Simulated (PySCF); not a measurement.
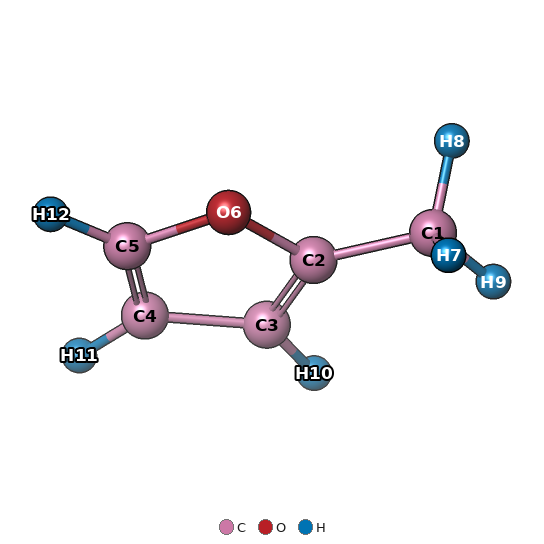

Atoms fade into the background with distance from the viewer. Computed geometry: PBE0-D3(BJ)/def2-SVP optimisation. No frequency run is at hand to confirm it as a minimum.

How is the 5-membered ring C2–C3–C4–C5–O6 puckered?

It is planar. The Cremer–Pople amplitude Q is 0.00 Å.

Give the torsion angles round the ring, beginning with the bond from its second to its third atom.

0°, 0°, 0°, 0°, 0°.

The PBE0-D3(BJ)/def2-SVP geometry optimisation behind this (12 atoms in its input) took 35 s of wall time on one thread of Arm Neoverse V2, with a peak memory of 0.46 GiB. The host was shared with other jobs.
